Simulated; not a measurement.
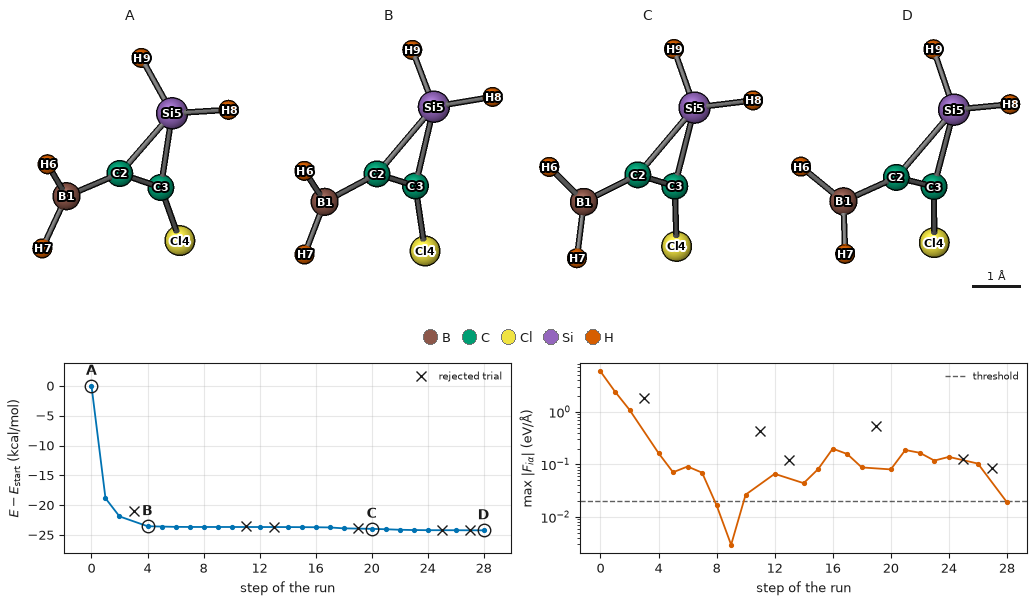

Frames of a relaxation of C2H4BClSi, marked on the history of the run. A ball-and-stick model, seen from a free direction.

The run prepares the start of a later molecular dynamics calculation, from a guessed geometry.

All numbers below come from an electronic-structure code, UKS revPBE/STO-3G. Settings: collinear spin; force threshold 0.02 eV/Å; at most 40 steps.

What happens along the run?

The energy falls by 24.2 kcal/mol in 22 accepted moves (28 points after the start). The largest force component goes from 5.9 to 0.019 eV/Å. The line search rejected the trial steps at points 3, 11, 13, 19, 25, 27 of the run, counted from 0. The forces were under the threshold at step 8 (counted from 0), but the run went on from there. The largest move after the best rigid fit is that of H6, 0.83 Å. Largest moves by element: H 0.83 Å, Cl 0.47 Å, Si 0.13 Å, B 0.11 Å, C 0.09 Å. Some distances before and after: C2–Si5 1.719 → 1.894 Å, C3–Si5 1.711 → 1.806 Å, C2–C3 1.445 → 1.361 Å, Si5–H9 1.513 → 1.461 Å. Bond angles that change, for instance: C2–C3–Cl4 147.6° → 134.9°, H8–Si5–H9 125.9° → 114.4°, C2–Si5–H9 114.3° → 122.5°. Among other motions, torsion angles change about B1–C2 by about 50°. Cost: 39 s on 1 thread of AMD EPYC 9R45 96-Core Processor (Zen 5) (shared host), peak memory 0.18 GiB. From step 0 to 4: Cl4 moves most (0.41 Å), energy −23.5 kcal/mol. From step 4 to 20: H atoms move most (0.43 Å), energy −0.44 kcal/mol. From step 20 to 28: H7 moves most (0.41 Å), energy −0.25 kcal/mol.

Limits of the set-up: STO-3G is a minimal basis, so the numbers are rough.
